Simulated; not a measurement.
# 1T-GeSe₂ monolayer: how its atoms lie

1T-GeSe₂ monolayer; a = 3.587 Å in the plane. Cell and atoms were relaxed with PBE with D3(BJ) dispersion.

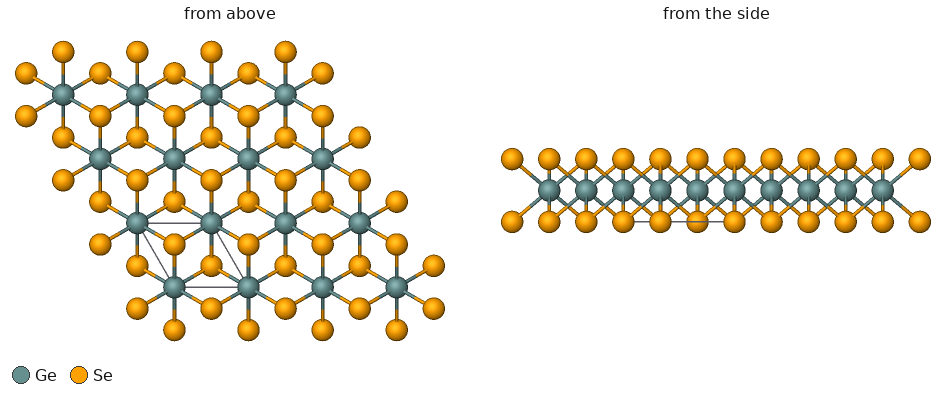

From bottom to top the planes hold Se, Ge, Se, and the layer measures 3.04 Å from the lowest to the highest nuclei. Each Ge has six Se neighbours, 2.57 Å away, at the corners of an octahedron. Seen from above, the upper and lower neighbours of Ge show at different places, turned by about 60°, which tells the octahedron from a prism.

The run (cell relaxation, PBE-D3(BJ), GeSe2, 3 atoms, k-mesh 12×12×1, cutoff 420 eV) took 38 s on 2 threads of AMD EPYC 7R43 (Zen 3), shared host.
